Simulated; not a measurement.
# Geometry relaxation of BSiH6OF

- system: BSiH6OF
- method: RHF/def2-SVP

The input holds or restrains some coordinates. It belongs to a series of runs on one base structure; here: pulled along the bonds that form and break, towards end A. Figures and captions count atoms from 1; the log counts them from 0 in places.

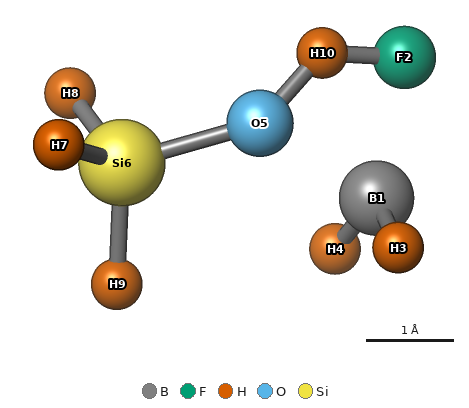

Fig. 1: The structure as given in the input (ball-and-stick view, seen at a tilt; atoms are numbered from 1 in the order of the input).

### Input
```yaml
crystal:
  periodic: [false, false, false]
  atoms:
    - { symbol: B, position_ang: [0.0, 0.0, 0.0] }
    - { symbol: F, position_ang: [0.0, 0.0, 1.67] }
    - { symbol: H, position_ang: [1.0305, 0.0, -0.595] }
    - { symbol: H, position_ang: [-1.0305, 0.0, -0.595] }
    - { symbol: O, position_ang: [0.0715, -1.6212, 0.5392] }
    - { symbol: Si, position_ang: [-0.6985, -2.9178, -0.2012] }
    - { symbol: H, position_ang: [0.2063, -4.0629, -0.2427] }
    - { symbol: H, position_ang: [-1.8953, -3.2713, 0.5566] }
    - { symbol: H, position_ang: [-1.0766, -2.5477, -1.562] }
    - { symbol: H, position_ang: [0.0453, -1.0266, 1.5024] }
basis:
  gaussian: { orbitals: def2-SVP }
hamiltonian:
  xc: hf
relax:
  f_tol: 0.15
  max_steps: 25
  restrain:
    - { distance: [0, 4], at: 2.61, k: 30.0 }
    - { distance: [9, 1], at: 2.12, k: 30.0 }
    - { distance: [0, 1], at: 1.32, k: 30.0 }
    - { distance: [9, 4], at: 1.01, k: 30.0 }
```

Command:
```bash
dft run input.yaml --threads 1 --pin off --max-ram 2048MiB --backend cpu --events-out ev --progress --plain --runs-dir out
```

### What the program printed
```
The last accepted step is kept in [file] (removed where the run ends without a failure and the disk answers)
Engine: dft, aarch64-unknown-linux-gnu
Functional definition: HF
  exchange = exact_x
  correlation = 0
946 factors; integrals over basis functions are off by at most 4.9e-4 eV
mean field evaluation 1: about -13361.7855 eV, gradient 3.4e1 eV
mean field evaluation 2: about -13361.8664 eV, gradient 3.4e1 eV
mean field evaluation 4: about -13364.5312 eV, gradient 3.2e0 eV
mean field evaluation 8: about -13364.5733 eV, gradient 1.7e-4 eV
mean field -13364.57331527 eV, -491.1390105032 hartree, gradient 1.8e-5 eV, S^2 0.000000; 0 other end points of the search recorded, 0 dependent functions left out
the calculation of the forces begins
reference -13364.57331527 eV, -491.1390105032 hartree; 21, 21 occupied and 69, 69 virtual orbitals, 946 factors
relax step   1: F+E_penalty+E_count = -13364.57331527 eV  Δ(F+E_penalty+E_count) = +0.000e0 eV  max|allowed force component| = 5.468e0 eV/Å  E_restraint = 31.66926106 eV  max|allowed force component, restraints' pulls added| = 3.738e1 eV/Å  Δτ_max = 0.0000 Å  (34 SCF iters, accepted)
  distance B 0 - O 4 = 1.7100 Å
  distance H 9 - F 1 = 1.0412 Å
  distance B 0 - F 1 = 1.6700 Å
  distance H 9 - O 4 = 1.1322 Å
these checks for a lower state are left out or cut short: starts, cluster_reference, orbital_swaps, neighbouring_geometries, increment
946 factors; integrals over basis functions are off by at most 6.4e-4 eV
mean field evaluation 16: about -13365.2881 eV, gradient 8.8e-4 eV
mean field -13365.28807621 eV, -491.1652774832 hartree, gradient 8.3e-5 eV, S^2 0.000000; 0 other end points of the search recorded, 0 dependent functions left out
[... from here on the field's lines of each further geometry are left out, up to the last ...]
relax step   2: F+E_penalty+E_count = -13365.28807621 eV  Δ(F+E_penalty+E_count) = -7.148e-1 eV  max|allowed force component| = 2.964e0 eV/Å  E_restraint = 15.63443355 eV  max|allowed force component, restraints' pulls added| = 2.678e1 eV/Å  Δτ_max = 0.1948 Å  (38 SCF iters, accepted)
relax step   3: F+E_penalty+E_count = -13366.06911093 eV  Δ(F+E_penalty+E_count) = -7.810e-1 eV  max|allowed force component| = 3.088e0 eV/Å  E_restraint = 4.92612819 eV  max|allowed force component, restraints' pulls added| = 1.346e1 eV/Å  Δτ_max = 0.1949 Å  (32 SCF iters, accepted)
relax step   4: F+E_penalty+E_count = -13366.40707972 eV  Δ(F+E_penalty+E_count) = -3.380e-1 eV  max|allowed force component| = 2.565e0 eV/Å  E_restraint = 0.60687941 eV  max|allowed force component, restraints' pulls added| = 4.215e0 eV/Å  Δτ_max = 0.1948 Å  (32 SCF iters, accepted)
relax step   5: F+E_penalty+E_count = -13366.87465948 eV  Δ(F+E_penalty+E_count) = -4.676e-1 eV  max|allowed force component| = 1.230e0 eV/Å  E_restraint = 0.06623661 eV  max|allowed force component, restraints' pulls added| = 1.453e0 eV/Å  Δτ_max = 0.1948 Å  (31 SCF iters, accepted)
relax step   6: F+E_penalty+E_count = -13367.00613082 eV  Δ(F+E_penalty+E_count) = -1.315e-1 eV  max|allowed force component| = 1.275e0 eV/Å  E_restraint = 0.04178374 eV  max|allowed force component, restraints' pulls added| = 7.181e-1 eV/Å  Δτ_max = 0.1998 Å  (32 SCF iters, accepted)
relax step   7: F+E_penalty+E_count = -13367.05666448 eV  Δ(F+E_penalty+E_count) = -5.053e-2 eV  max|allowed force component| = 1.268e0 eV/Å  E_restraint = 0.02364370 eV  max|allowed force component, restraints' pulls added| = 4.993e-1 eV/Å  Δτ_max = 0.1944 Å  (32 SCF iters, accepted)
relax step   8: F+E_penalty+E_count = -13367.08968460 eV  Δ(F+E_penalty+E_count) = -3.302e-2 eV  max|allowed force component| = 1.191e0 eV/Å  E_restraint = 0.02518670 eV  max|allowed force component, restraints' pulls added| = 1.184e-1 eV/Å  Δτ_max = 0.2000 Å  (32 SCF iters, accepted)
relax step   9: F+E_penalty+E_count = -13367.09777101 eV  Δ(F+E_penalty+E_count) = -8.086e-3 eV  max|allowed force component| = 1.278e0 eV/Å  E_restraint = 0.02582558 eV  max|allowed force component, restraints' pulls added| = 3.338e-1 eV/Å  Δτ_max = 0.1952 Å  (32 SCF iters, accepted)
relax step  10: F+E_penalty+E_count = -13367.10263991 eV  Δ(F+E_penalty+E_count) = -4.869e-3 eV  max|allowed force component| = 1.284e0 eV/Å  E_restraint = 0.02424405 eV  max|allowed force component, restraints' pulls added| = 1.707e-1 eV/Å  Δτ_max = 0.0388 Å  (32 SCF iters, accepted)
the calculation of the forces begins
reference -13367.11333936 eV, -491.2323546667 hartree; 21, 21 occupied and 69, 69 virtual orbitals, 946 factors
relax step  11: F+E_penalty+E_count = -13367.11333936 eV  Δ(F+E_penalty+E_count) = -1.070e-2 eV  max|allowed force component| = 1.171e0 eV/Å  E_restraint = 0.02749161 eV  max|allowed force component, restraints' pulls added| = 8.953e-2 eV/Å  Δτ_max = 0.1625 Å  (32 SCF iters, accepted)
  distance B 0 - O 4 = 2.6069 Å
  distance H 9 - F 1 = 2.1272 Å
  distance B 0 - F 1 = 1.3237 Å
  distance H 9 - O 4 = 0.9681 Å
946 factors; integrals over basis functions are off by at most 6.1e-4 eV
mean field evaluation 96: about -13367.1125 eV, gradient 5.3e-1 eV
```

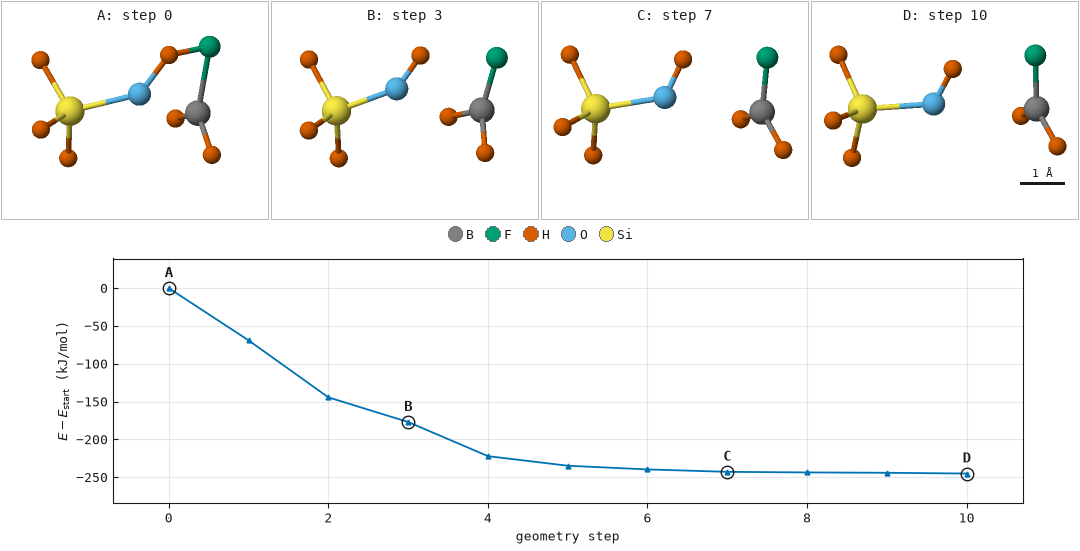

Fig. 2: Frames of the restrained relaxation (ball-and-stick view, seen at a tilt) above the curves, on which the letters mark them (the first geometry is step 0 here and step 1 in the log).

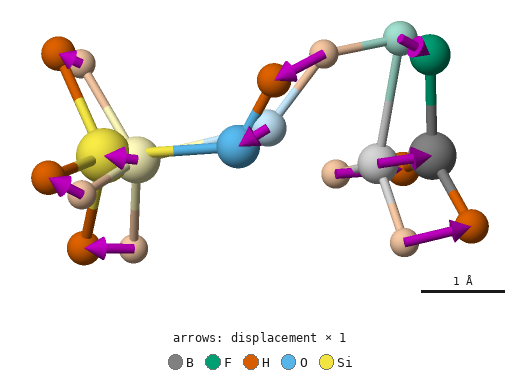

Fig. 3: Start (faint) and end (solid) with the displacements as pink arrows, at true length (ball-and-stick view, seen at a tilt). The two geometries are laid on each other by the best rigid fit. After 10 geometry steps the energy has fallen by 245.1 kJ/mol. The largest force component goes from 5.5 to 1.2 eV/Å. The largest moves after the best rigid fit, 0.85 Å, are those of H3 and H4. By element the largest moves are H 0.85 Å, B 0.68 Å, F 0.50 Å, O 0.43 Å, Si 0.42 Å. Among the contacts that change: F2–H10 1.041 → 2.127 Å, B1–F2 1.670 → 1.324 Å, O5–H10 1.132 → 0.968 Å, O5–Si6 1.680 → 1.655 Å. Bonds break: F2–H10 (1.04 → 2.13 Å). Among the angles that change: Si6–O5–H10 140.3° → 122.8°, H3–B1–H4 120.0° → 123.8°, O5–Si6–H9 109.5° → 106.7°. (Atoms are counted from 1 in the order of the input.)

```
mean field -13367.11333936 eV, -491.2323546667 hartree, gradient 8.4e-5 eV, S^2 0.000000; 1 other end points of the search recorded, 0 dependent functions left out
the calculation of the forces begins
reference -13367.11333936 eV, -491.2323546667 hartree; 21, 21 occupied and 69, 69 virtual orbitals, 946 factors
Total energy: -13367.11333936 eV, -491.2323546667 hartree
Atom 0 at     0.103637     0.662063     0.113763 Å, force     0.003225    -0.036870    -0.135640 eV/Å
Atom 1 at    -0.006029     0.460850     1.417464 Å, force     0.018971     0.185305     0.143286 eV/Å
Atom 2 at     1.203067     0.776478    -0.344352 Å, force    -0.030506    -0.019908     0.017304 eV/Å
Atom 3 at    -0.899730     0.822219    -0.516404 Å, force     0.002200     0.005338     0.016521 eV/Å
Atom 4 at    -0.006208    -1.937865     0.269768 Å, force     0.203922     0.532543     1.158570 eV/Å
Atom 5 at    -0.782366    -3.335929    -0.155557 Å, force    -0.040729    -0.089531    -0.065104 eV/Å
Atom 6 at     0.110870    -4.508325    -0.011611 Å, force    -0.022133     0.018574     0.028339 eV/Å
Atom 7 at    -1.988460    -3.547058     0.678292 Å, force     0.025136     0.003884     0.029652 eV/Å
Atom 8 at    -1.176011    -3.188192    -1.568225 Å, force     0.010863    -0.013354    -0.022090 eV/Å
Atom 9 at     0.093929    -1.651741     1.189162 Å, force    -0.170949    -0.585980    -1.170838 eV/Å
Dipole moment:    -0.051972    -0.136977     0.076471 e Å
```

### Trajectory as extended XYZ (Å, eV, eV/Å), 11 frames, from step=1 to step=11
```
10
Properties=species:S:1:pos:R:3:forces:R:3 step=1 energy=-13364.57331
B     0.0000    0.0000    0.0000    0.3617  -4.7591   0.9726
F     0.0000    0.0000    1.6700   -0.1312   5.4685   0.3887
H     1.0305    0.0000   -0.5950    0.3387   1.6164   0.5520
H    -1.0305    0.0000   -0.5950   -0.4113   1.3778   0.6263
O     0.0715   -1.6212    0.5392   -0.5322  -2.0944  -2.6327
Si   -0.6985   -2.9178   -0.2012    0.5785   0.4972   0.6130
H     0.2063   -4.0629   -0.2427    0.2106  -0.2976  -0.0111
H    -1.8953   -3.2713    0.5566   -0.3608  -0.1091   0.2049
H    -1.0766   -2.5477   -1.5620   -0.0584   0.1546  -0.3409
H     0.0453   -1.0266    1.5024    0.0043  -1.8543  -0.3728
10
Properties=species:S:1:pos:R:3:forces:R:3 step=2 energy=-13365.28808
B    -0.0006    0.1151    0.0271    0.3355  -2.7904   2.1166
F    -0.0044    0.1810    1.5981   -0.0669   2.1085  -2.9642
H     1.0320    0.0330   -0.5815    0.0230   1.2335   0.6492
H    -1.0335    0.0286   -0.5805   -0.1084   1.0202   0.7073
O     0.0962   -1.7850    0.5931    0.2356   2.3811   1.9311
Si   -0.7120   -2.9554   -0.2093    0.0872  -0.3866   0.5422
H     0.2093   -4.0753   -0.2444    0.1277  -0.6617  -0.2478
H    -1.9047   -3.2759    0.5602   -0.5637  -0.2757   0.0850
H    -1.0763   -2.5448   -1.5666   -0.0145   0.1832  -0.2333
H     0.0467   -1.1688    1.4761   -0.0556  -2.8120  -2.5862
10
Properties=species:S:1:pos:R:3:forces:R:3 step=3 energy=-13366.06911
B    -0.0051    0.2515    0.0604    0.3585  -2.3446   1.3999
F    -0.0095    0.3468    1.4958   -0.0651   1.2740  -3.0877
H     1.0274    0.0449   -0.5702   -0.3410   1.3031   0.8119
H    -1.0315    0.0381   -0.5692    0.1561   1.1212   0.8139
O     0.1142   -1.8984    0.6584    0.9860   1.9285   1.2752
Si   -0.7149   -2.9676   -0.2052   -0.3244  -1.0085   0.1417
H     0.2094   -4.0842   -0.2497    0.0388  -0.7721  -0.3916
H    -1.9123   -3.2801    0.5596   -0.6441  -0.3237   0.0109
H    -1.0755   -2.5413   -1.5673    0.0570   0.2321  -0.0473
H     0.0505   -1.3573    1.4596   -0.2217  -1.4101  -0.9269
10
Properties=species:S:1:pos:R:3:forces:R:3 step=4 energy=-13366.40708
B    -0.0076    0.3494    0.0642    0.2979  -2.5648  -1.1940
F    -0.0142    0.5002    1.3758   -0.0513   0.9867  -0.0954
H     1.0188    0.0832   -0.5516   -0.2432   1.2384   0.5714
H    -1.0286    0.0719   -0.5501    0.0784   1.0783   0.5728
O     0.1468   -2.0127    0.7134    1.2303   1.6265   0.6521
Si   -0.7200   -2.9967   -0.2041   -0.3959  -1.0347  -0.0476
H     0.2068   -4.1111   -0.2683   -0.0930  -0.8668  -0.5054
H    -1.9307   -3.2917    0.5554   -0.5922  -0.3325  -0.0741
H    -1.0727   -2.5333   -1.5645    0.0971   0.2159   0.1144
H     0.0542   -1.5067    1.5021   -0.3281  -0.3471   0.0059
10
Properties=species:S:1:pos:R:3:forces:R:3 step=5 energy=-13366.87466
B    -0.0050    0.3093    0.0031    0.1865   0.2538  -0.2530
F    -0.0084    0.5919    1.2962   -0.0424   0.0415   0.0084
H     1.0409    0.2752   -0.5760   -0.0279   0.0254   0.0792
H    -1.0592    0.2377   -0.5643    0.0085  -0.1010   0.1449
O     0.2100   -2.1137    0.8276   -0.1453   1.2200   0.4975
Si   -0.7089   -3.0810   -0.1700    0.2174   0.1334   0.6605
H     0.1595   -4.2523   -0.3491   -0.2174  -0.2721  -0.1530
H    -1.9860   -3.3577    0.5175   -0.0757  -0.2222  -0.0552
H    -1.0420   -2.5163   -1.5087    0.2300   0.1513   0.2992
H     0.0520   -1.5407    1.5960   -0.1337  -1.2302  -1.2285
10
Properties=species:S:1:pos:R:3:forces:R:3 step=6 energy=-13367.00613
B     0.0400    0.4034   -0.0041   -0.1038  -0.0695  -0.0586
F    -0.0246    0.5345    1.3128    0.1357   0.2515   0.0007
H     1.0981    0.4660   -0.5602   -0.0313   0.0472   0.1522
H    -1.0054    0.3263   -0.5857    0.0591  -0.0192  -0.0263
O     0.1895   -2.0682    0.7314   -0.1727   0.9751   0.8580
Si   -0.7217   -3.1398   -0.1450    0.1082   0.0523   0.1677
H     0.1243   -4.3338   -0.3117   -0.1362  -0.1617  -0.0763
H    -1.9824   -3.4452    0.5608   -0.0347  -0.1004   0.0626
H    -1.0734   -2.5973   -1.4845    0.1436   0.0385   0.1952
H     0.0084   -1.5934    1.5585    0.0319  -1.0138  -1.2752
10
Properties=species:S:1:pos:R:3:forces:R:3 step=7 energy=-13367.05666
B     0.0754    0.4968    0.0244    0.0243   0.1126   0.0909
F     0.0020    0.5503    1.3516    0.0423   0.1143  -0.1994
H     1.1431    0.6452   -0.4997   -0.0774  -0.0629   0.1102
H    -0.9561    0.4361   -0.5807    0.0352  -0.0494   0.0129
O     0.1590   -2.0378    0.6064   -0.3587   0.7251   1.1448
Si   -0.7318   -3.2313   -0.1357    0.0705   0.2098   0.0078
H     0.0701   -4.4657   -0.2764    0.0149   0.0693   0.0558
H    -1.9629   -3.5377    0.6303    0.0332   0.0470   0.0161
H    -1.0840   -2.7278   -1.4821   -0.0485  -0.1028   0.0287
H    -0.0620   -1.5755    1.4341    0.2640  -1.0630  -1.2678
10
Properties=species:S:1:pos:R:3:forces:R:3 step=8 energy=-13367.08969
B     0.0941    0.5649    0.0520    0.0277  -0.0307  -0.0430
F    -0.0177    0.5167    1.3718    0.0089   0.1901   0.0468
H     1.1856    0.6985   -0.4204   -0.0582  -0.0152   0.0395
H    -0.9188    0.5822   -0.5862    0.0381  -0.0154  -0.0049
O     0.1225   -2.0045    0.4916   -0.3099   0.6517   1.0475
Si   -0.7455   -3.2659   -0.1504    0.0468  -0.0168   0.0832
H     0.0969   -4.4774   -0.2072    0.0054  -0.0116  -0.0003
H    -1.9372   -3.5460    0.6847   -0.0007   0.0311  -0.0093
H    -1.1640   -2.9068   -1.5214    0.0048   0.0157   0.0315
H    -0.0632   -1.6092    1.3577    0.2371  -0.7990  -1.1911
10
Properties=species:S:1:pos:R:3:forces:R:3 step=9 energy=-13367.09777
B     0.1186    0.6334    0.0915   -0.0547  -0.0850  -0.0670
F    -0.0359    0.5097    1.4039    0.0087   0.1631  -0.0364
H     1.2294    0.7577   -0.3355   -0.0541   0.0061   0.0328
H    -0.8720    0.7082   -0.5822    0.1041   0.0160   0.0740
O     0.0712   -1.9706    0.3541   -0.3435   0.4487   1.2011
Si   -0.7575   -3.3237   -0.1550   -0.0111   0.1907  -0.1114
H     0.1330   -4.5057   -0.1472   -0.0613   0.0290   0.0289
H    -1.9240   -3.5564    0.7319    0.0758  -0.0380   0.0048
H    -1.2442   -3.0840   -1.5375    0.1072  -0.0277   0.1509
H    -0.0658   -1.6161    1.2483    0.2289  -0.7029  -1.2775
10
Properties=species:S:1:pos:R:3:forces:R:3 step=10 energy=-13367.10264
B     0.1237    0.6390    0.0866   -0.0905  -0.0609  -0.0651
F    -0.0429    0.4874    1.3937    0.0141   0.2115   0.0275
H     1.2383    0.7701   -0.3267   -0.0316  -0.0184   0.0185
H    -0.8601    0.7427   -0.5932    0.1041  -0.0055   0.0677
O     0.0405   -1.9556    0.3444   -0.2491   0.3984   1.1941
Si   -0.7688   -3.3206   -0.1556    0.0614   0.0514  -0.0592
H     0.1282   -4.4963   -0.1404    0.0011   0.0127   0.0059
H    -1.9123   -3.5884    0.7504    0.0045   0.0341  -0.0515
H    -1.2405   -3.0919   -1.5423    0.0238  -0.0117   0.1465
H    -0.0534   -1.6340    1.2555    0.1623  -0.6116  -1.2845
10
Properties=species:S:1:pos:R:3:forces:R:3 step=11 energy=-13367.11334
B     0.1036    0.6621    0.1138    0.0032  -0.0369  -0.1356
F    -0.0060    0.4608    1.4175    0.0190   0.1853   0.1433
H     1.2031    0.7765   -0.3444   -0.0305  -0.0199   0.0173
H    -0.8997    0.8222   -0.5164    0.0022   0.0053   0.0165
O    -0.0062   -1.9379    0.2698    0.2039   0.5325   1.1586
Si   -0.7824   -3.3359   -0.1556   -0.0407  -0.0895  -0.0651
H     0.1109   -4.5083   -0.0116   -0.0221   0.0186   0.0283
H    -1.9885   -3.5471    0.6783    0.0251   0.0039   0.0297
H    -1.1760   -3.1882   -1.5682    0.0109  -0.0134  -0.0221
H     0.0939   -1.6517    1.1892   -0.1709  -0.5860  -1.1708
```

### Summary

```csv
quantity,value
outcome,converged under the restraints of the input
total energy,−13367.1133 eV
mean-field energy,−13367.1133 eV
"largest force (length of the vector) at the end, held atoms and coordinates included",1.320 eV/Å
hardware,"1 thread of Arm Neoverse V1, 24 GiB of memory available, shared host"
wall time,22 s
peak memory,0.15 GiB
```
